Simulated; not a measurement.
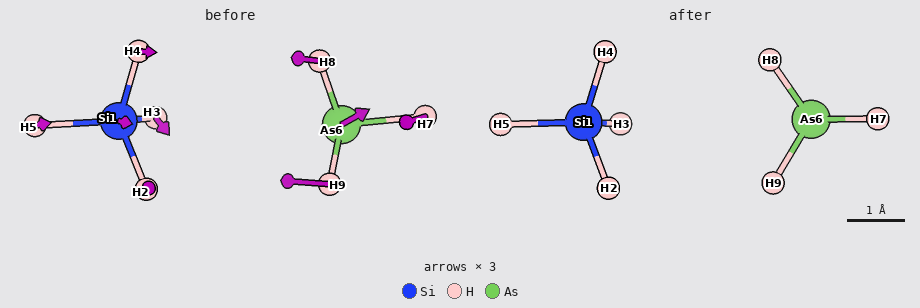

The structure of SiAsH$_{7}$ before (left) and after (right) a relaxation, at one scale. The purple arrows give the displacements, magnified 3 times.

Style: ball-and-stick. Shown face on.

The calculation used an electronic-structure code, RKS PBE0-D4/def2-TZVP.

Input
```yaml
crystal:
  periodic: [false, false, false]
  atoms:
    - {symbol: Si, position_ang: [-0.028983, -0.000196, -1.858242]}
    - {symbol: H, position_ang: [-0.984838, 1.053580, -1.372840]}
    - {symbol: H, position_ang: [-0.318403, -1.297254, -1.156949]}
    - {symbol: H, position_ang: [1.379234, 0.429067, -1.555128]}
    - {symbol: H, position_ang: [-0.191568, -0.181254, -3.341350]}
    - {symbol: As, position_ang: [-0.185362, -0.583181, 2.120834]}
    - {symbol: H, position_ang: [0.093378, -0.215414, 3.591724]}
    - {symbol: H, position_ang: [1.152860, 0.040740, 1.679308]}
    - {symbol: H, position_ang: [-0.916219, 0.753912, 1.892543]}
basis:
  gaussian: {orbitals: def2-TZVP}
hamiltonian: {xc: pbe0, dispersion: d4}
relax: {f_tol: 0.005, max_steps: 200}
```

Run as
```bash
dft run in.yaml --threads 4 --pin off --events-out ev --progress --plain --max-ram 9574MiB
```

**Summarise the run.**

The atom that moves furthest after the best rigid fit is H9 (0.52 Å). Largest moves by element: H 0.52 Å, As 0.22 Å, Si 0.11 Å. Among the contacts that change: As6–H7 1.542 → 1.522 Å, Si1–H2 1.503 → 1.485 Å, Si1–H3 1.503 → 1.486 Å. After 16 accepted moves (17 points after the start) the energy has fallen by 2.97 kJ/mol. Largest force component: 0.55 eV/Å at the start, 0.0048 eV/Å at the end. The line search rejected the trial step at point 4 of the run, counted from 0. The forces were under the threshold at step 15 (counted from 0), but the run went on from there. Cost: 24 s on 4 threads of Arm Neoverse V1, on a shared host.

Limits of the set-up: the start holds two separate molecules, 3.3 Å apart at their closest, whose relative position is a soft coordinate.
